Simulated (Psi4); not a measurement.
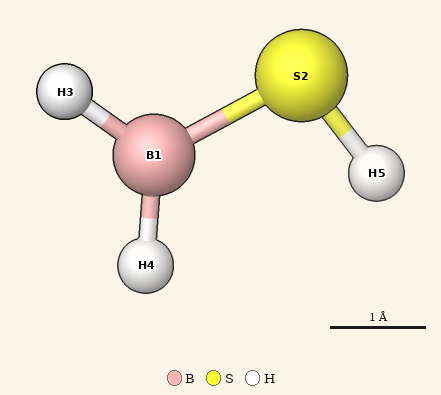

*The structure (ball-and-stick view, seen at a tilt; atoms are numbered from 1 in the order of the input).*

Bond lengths as drawn: B–H 1.19 Å, B–S 1.76 Å and H–S 1.34 Å.

Single-point calculation of BH3S

- system: BH3S, SMILES BS
- method: TPSS/aug-cc-pVDZ, RKS (Psi4 1.11)

The geometry comes from this level: PBE0-D4/def2-TZVP.

## Input file (calc.py)
```python
import psi4

psi4.set_memory('1600 MB')
psi4.set_num_threads(1)
psi4.set_output_file('bh3s.out', False)

geom = psi4.geometry("""
B     -0.392100    -0.421000     0.088100
S      0.161700     1.236900    -0.154300
H     -1.562900    -0.556400     0.264200
H      0.367100    -1.337600     0.074200
H      1.476100     1.004400    -0.313600
symmetry c1
""")

psi4.set_options(dict(basis='aug-cc-pVDZ', puream=True, scf_type='df', dft_radial_points=99, dft_spherical_points=590, df_basis_scf='def2-universal-jfit'))

e, wfn = psi4.energy("tpss", return_wfn=True)
print(f'tpss energy: {e:.10f} Eh')
```

Hardware: 1 thread of Intel Xeon (Granite Rapids), 16 GiB of memory available, shared host.

Run as:
```bash
python calc.py
```

## What the program printed
```
Psi4 1.11 release

   => Loading Basis Set <=

    Name: AUG-CC-PVDZ
    Role: ORBITAL
    Keyword: BASIS

         ---------------------------------------------------------
                                   SCF
                              RKS Reference
                        1 Threads,   1525 MiB Core
         ---------------------------------------------------------

  ==> Geometry <==

    Molecular point group: c1
    Full point group: C1

    Geometry (in Angstrom), charge = 0, multiplicity = 1:

       Center              X                  Y                   Z               Mass
    ------------   -----------------  -----------------  -----------------  -----------------
         B           -0.416784975465    -1.160373673089     0.173707856119    11.009305360000
         S            0.137015024535     0.497526326911    -0.068692143881    31.972071174400
         H           -1.587584975465    -1.295773673089     0.349807856119     1.007825032230
         H            0.342415024535    -2.076973673089     0.159807856119     1.007825032230
         H            1.451415024535     0.265026326911    -0.227992143881     1.007825032230

  Running in c1 symmetry.

  Rotational constants: A =      4.31742  B =      0.51204  C =      0.45775 [cm^-1]
  Rotational constants: A = 129433.03974  B =  15350.65054  C =  13723.10208 [MHz]
  Nuclear repulsion =   43.070548964180006

  Charge       = 0
  Multiplicity = 1
  Electrons    = 24
  Nalpha       = 12
  Nbeta        = 12

  ==> Algorithm <==

  SCF Algorithm Type is DF.
  DIIS enabled.
  MOM disabled.
  Fractional occupation disabled.
  Guess Type is SAD.
  Energy threshold   = 1.00e-06
  Density threshold  = 1.00e-06
  Integral threshold = 1.00e-12

  ==> Primary Basis <==

  Basis Set: AUG-CC-PVDZ
    Blend: AUG-CC-PVDZ
    Number of shells: 35
    Number of basis functions: 77
    Number of Cartesian functions: 81
    Spherical Harmonics?: true
    Max angular momentum: 2

  ==> DFT Potential <==

   => LibXC <=

    Version 7.1.2

   => Composite Functional: TPSS <=

    TPSS Meta-GGA XC Functional

    Deriv               =              1
    GGA                 =           TRUE
    Meta                =           TRUE

    Exchange Hybrid     =          FALSE
    MP2 Hybrid          =          FALSE

   => Exchange Functionals <=

    1.0000   XC_MGGA_X_TPSS

   => Correlation Functionals <=

    1.0000   XC_MGGA_C_TPSS

   => LibXC Density Thresholds  <==

    XC_MGGA_C_TPSS:  1.00E-15
    XC_MGGA_X_TPSS:  1.00E-15

   => Molecular Quadrature <=

    Radial Scheme          =       TREUTLER
    Pruning Scheme         =           NONE
    Nuclear Scheme         =       TREUTLER

    Blocking Scheme        =         OCTREE
    BS radius alpha        =              1
    Pruning alpha          =              1
    Radial Points          =             99
    Spherical Points       =            590
    Total Points           =         283275
    Total Blocks           =           2108
    Max Points             =            256
    Max Functions          =             77
    Weights Tolerance      =       1.00E-15

   => Loading Basis Set <=

    Name: DEF2-UNIVERSAL-JFIT
    Role: JKFIT
    Keyword: DF_BASIS_SCF

  ==> Integral Setup <==

  DFHelper Memory: AOs need 0.007 GiB; user supplied 0.007 GiB.
  SCF_SUBTYPE=INCORE selected. In-core MEM_DF algorithm will be used.
  Using in-core AOs.

  ==> MemDFJK: Density-Fitted J/K Matrices <==

    J tasked:                   Yes
    K tasked:                    No
    wK tasked:                   No
    Memory [MiB]:                 7
    Algorithm:                 Core
    Schwarz Cutoff:           1E-12
    Mask sparsity (%):       0.0000
    Fitting Condition:        1E-10

   => Auxiliary Basis Set <=

  Basis Set: DEF2-UNIVERSAL-JFIT
    Blend: DEF2-UNIVERSAL-JFIT
    Number of shells: 47
    Number of basis functions: 133
    Number of Cartesian functions: 160
    Spherical Harmonics?: true
    Max angular momentum: 4

  Cached 50.0% of DFT collocation blocks in 0.768 [GiB].

  Minimum eigenvalue in the overlap matrix is 1.5177784056E-04.
  Reciprocal condition number of the overlap matrix is 1.9640057008E-05.
    Using symmetric orthogonalization.

  ==> Pre-Iterations <==

  SCF Guess: Superposition of Atomic Densities via on-the-fly atomic UHF (no occupation information).

   -------------------------
    Irrep   Nso     Nmo
   -------------------------
     A         77      77
   -------------------------
    Total      77      77
   -------------------------

  ==> Iterations <==

                           Total Energy        Delta E     RMS |[F,P]|

   @DF-RKS iter SAD:  -424.48894517247669   -4.24489e+02   0.00000e+00
   @DF-RKS iter   1:  -424.71556683426098   -2.26622e-01   6.23153e-03 ADIIS/DIIS
   @DF-RKS iter   2:  -424.58727323900058    1.28294e-01   7.83711e-03 ADIIS/DIIS
   @DF-RKS iter   3:  -424.88870891985840   -3.01436e-01   1.05102e-03 ADIIS/DIIS
   @DF-RKS iter   4:  -424.89228437058813   -3.57545e-03   4.94217e-04 ADIIS/DIIS
   @DF-RKS iter   5:  -424.89323764018991   -9.53270e-04   1.48913e-04 ADIIS/DIIS
   @DF-RKS iter   6:  -424.89332839113916   -9.07509e-05   2.02788e-05 DIIS
   @DF-RKS iter   7:  -424.89333004967443   -1.65854e-06   6.50347e-06 DIIS
   @DF-RKS iter   8:  -424.89333024291648   -1.93242e-07   4.71472e-07 DIIS
  Energy and wave function converged.

  ==> Post-Iterations <==

   Electrons on quadrature grid:
      Ntotal   =   23.9999998439 ; deviation = -1.561e-07

    Orbital Energies [Eh]
    ---------------------

    Doubly Occupied:

       1A    -88.395741     2A     -7.763504     3A     -6.623313
       4A     -5.743706     5A     -5.738348     6A     -5.738125
       7A     -0.706238     8A     -0.470612     9A     -0.394418
      10A     -0.325988    11A     -0.295463    12A     -0.272296

    Virtual:

      13A     -0.075814    14A     -0.024478    15A      0.013337
      16A      0.017893    17A      0.027626    18A      0.032654
      19A      0.049601    20A      0.064924    21A      0.069558
      22A      0.089487    23A      0.100281    24A      0.102627
      25A      0.119993    26A      0.124217    27A      0.145455
      28A      0.156320    29A      0.175855    30A      0.215295
      31A      0.235435    32A      0.241849    33A      0.263598
      34A      0.302490    35A      0.310569    36A      0.343784
      37A      0.356946    38A      0.359691    39A      0.361672
      40A      0.375492    41A      0.389460    42A      0.395439
      43A      0.430553    44A      0.443911    45A      0.452779
      46A      0.477434    47A      0.493203    48A      0.533789
      49A      0.649713    50A      0.662460    51A      0.690176
      52A      0.708091    53A      0.769957    54A      0.846055
      55A      0.870558    56A      0.885479    57A      0.930892
      58A      0.934325    59A      0.953794    60A      0.988854
      61A      1.023710    62A      1.073073    63A      1.082388
      64A      1.178199    65A      1.228940    66A      1.389292
      67A      1.445197    68A      1.478166    69A      1.613223
      70A      1.728872    71A      1.794939    72A      1.898665
      73A      1.927985    74A      2.073533    75A      2.139637
      76A      2.375411    77A      2.379862

    Final Occupation by Irrep:
              A
    DOCC [    12 ]
    NA   [    12 ]
    NB   [    12 ]

  @DF-RKS Final Energy:  -424.89333024291648

   => Energetics <=

    Nuclear Repulsion Energy =             43.0705489641800057
    One-Electron Energy =                -669.9346487892926234
    Two-Electron Energy =                 232.8527729505445336
    DFT Exchange-Correlation Energy =     -30.8820033683483928
    Empirical Dispersion Energy =           0.0000000000000000
    VV10 Nonlocal Energy =                  0.0000000000000000
    Total Energy =                       -424.8933302429164769

Computation Completed

Properties will be evaluated at   0.000000,   0.000000,   0.000000 [a0]

Properties computed using the SCF density matrix

 Multipole Moments:

 ------------------------------------------------------------------------------------
     Multipole            Electronic (a.u.)      Nuclear  (a.u.)        Total (a.u.)
 ------------------------------------------------------------------------------------

 L = 1.  Multiply by 2.5417464519 to convert [e a0] to [Debye]
 Dipole X            :         -0.2504592            0.5944334            0.3439742
 Dipole Y            :          1.7797009           -1.7936679           -0.0139670
 Dipole Z            :         -0.1429151            0.0965434           -0.0463718
 Magnitude           :                                                    0.3473667

 ------------------------------------------------------------------------------------

	total time  =         13 seconds =       0.22 minutes
```

## Standard output
```
tpss energy: -424.8933302429 Eh
```

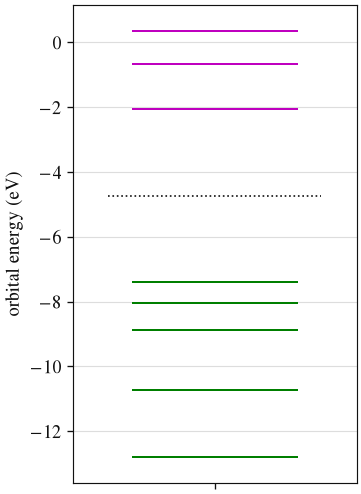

*Orbital energies near the frontier; the dotted line parts filled from empty levels, and levels within 0.02 eV of each other stand side by side.*

Highest filled −7.41 eV, lowest empty −2.06 eV, 5.35 eV apart.

## Summary

| quantity | value |
| --- | --- |
| outcome | converged |
| total energy | −424.893330 hartree |
| basis functions | 77 |
| HOMO | −7.41 eV |
| LUMO | −2.06 eV |
| dipole moment | 0.88 D |
| wall time | 14 s |
| peak memory | 1 GiB |
